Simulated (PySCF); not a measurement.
WNH: frequency calculation

The run: frequency calculation of WNH. Method and program: UKS-based PBE0, W def2-TZVP with ECP60, N def2-TZVP, H def2-TZVP; non-relativistic Hamiltonian with a scalar-relativistic core potential; density fitting (PySCF 2.14.0).

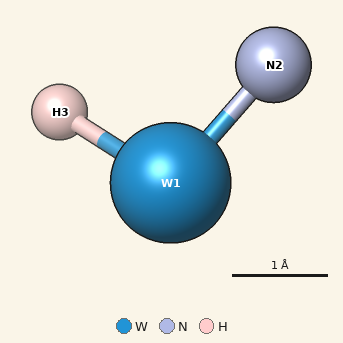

Figure 1. The structure (ball-and-stick view, seen at an oblique angle; atoms are numbered from 1 in the order of the input). Sticks mark near contacts. Bond lengths as drawn: H–W 1.70 Å and N–W 1.65 Å.

Input:
```python
from pyscf import gto, scf, dft
mol = gto.M(atom='''
W     -0.084135     0.007012     0.078474
N      1.033034    -0.086095    -1.129387
H      1.019885    -0.084999     1.368125''',
    basis={'W': 'def2-TZVP', 'N': 'def2-TZVP', 'H': 'def2-TZVP'},
    ecp={'W': 'def2-TZVP'},
    charge=0, spin=0)
mf = dft.UKS(mol, xc='PBE0')
mf.grids.atom_grid = (75, 302)
aux = {'W': 'def2-universal-JKFIT', 'N': 'def2-universal-JKFIT', 'H': 'def2-universal-JKFIT'}
mf = mf.density_fit(auxbasis=aux)
mf.conv_tol = 1e-09
mf.diis_space = 10
mf.max_cycle = 60
mf.verbose = 4
mf.kernel()
```

The script is an equivalent of the set-up of the self-consistent field. The run itself was carried out by a driver, which started from the orbitals of the step before it where there was one and computed the further properties.

Hardware: 2 threads of Arm Neoverse V1, 24 GiB of memory available, shared host.

Run as:
```bash
OMP_NUM_THREADS=2 python axn.py task.json out
```

Log:
```
init E= -122.283749363641
  alpha nocc = 11  HOMO = -0.23072117224617  LUMO = -0.097562245447657
  beta  nocc = 11  HOMO = -0.230723011419194  LUMO = -0.097562245447657
  HOMO = -0.230721172246  LUMO = -0.0975622454477  gap/eV = 3.62344
cycle= 1 E= -122.283749363619  delta_E= 2.28e-11  |g|= 8.29e-06  |ddm|= 5.51e-06
  alpha nocc = 11  HOMO = -0.230719910555843  LUMO = -0.0975611383727087
  beta  nocc = 11  HOMO = -0.230721744415089  LUMO = -0.0975611383727087
  HOMO = -0.230719910556  LUMO = -0.0975611383727  gap/eV = 3.62343
Extra cycle  E= -122.283749363212  delta_E= 4.06e-10  |g|= 3.19e-05  |ddm|= 1.95e-05
converged SCF energy = -122.283749363212  <S^2> = 0.96986063  2S+1 = 2.208946
```

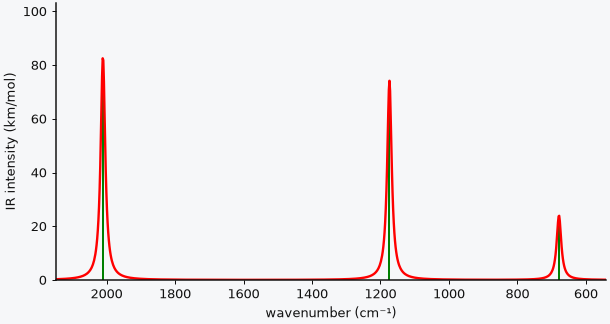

Figure 2. Harmonic infrared spectrum, unscaled: sticks (degenerate modes added up, dark ones marked on the axis) with a Lorentzian envelope of 16 cm⁻¹ full width, scaled to the tallest stick. 3 modes from 679 to 2011 cm⁻¹, none imaginary. The strongest line is at 2011 cm⁻¹ (83 km/mol). All modes, in cm⁻¹ (km/mol): 679 (24), 1174 (74), 2011 (83).

Results in brief:

```json
{"quantity": "outcome", "value": "converged"}
{"quantity": "total energy", "value": "−122.283749 hartree"}
{"quantity": "⟨S²⟩", "value": "0.970"}
{"quantity": "HOMO", "value": "−6.28 eV"}
{"quantity": "LUMO", "value": "−2.66 eV"}
{"quantity": "zero-point energy", "value": "0.008801 hartree"}
{"quantity": "dipole moment", "value": "4.26 D"}
{"quantity": "wavenumbers, lowest and highest", "value": "679 and 2011 cm⁻¹"}
{"quantity": "wall time", "value": "38 s (CPU time 68 s)"}
{"quantity": "peak memory", "value": "0.85 GiB"}
```

Remarks:

Checks after the run noted: the SCF density has lower symmetry than the nuclear frame; spin contamination. ⟨S²⟩ is 0.97 against 0.00 for a pure state: the solution is spin-contaminated.
